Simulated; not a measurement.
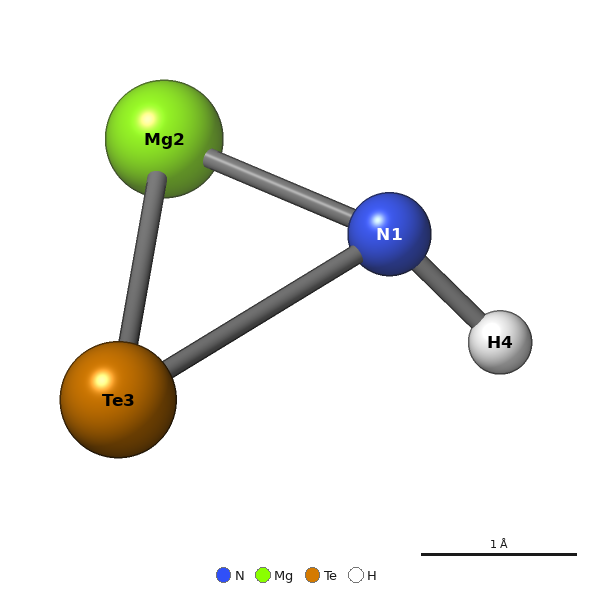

The atoms are numbered. The computed structure is the end point of a PBE0-D4/def2-TZVP optimisation. No frequency run is at hand to confirm it as a minimum.

Give these bond angles: Mg2–N1–Te3, Mg2–N1–H4, Te3–N1–H4, N1–Mg2–Te3, N1–Te3–Mg2.

| angle | degrees |
| --- | --- |
| Mg2–N1–Te3 | 75.2 |
| Mg2–N1–H4 | 133.7 |
| Te3–N1–H4 | 106.2 |
| N1–Mg2–Te3 | 58.1 |
| N1–Te3–Mg2 | 46.7 |

Time and hardware: the PBE0-D4/def2-TZVP relaxation behind this (4 atoms in its input) took 26 s of wall time on 2 threads of Arm Neoverse V2. The host was shared, and the program was a development build.
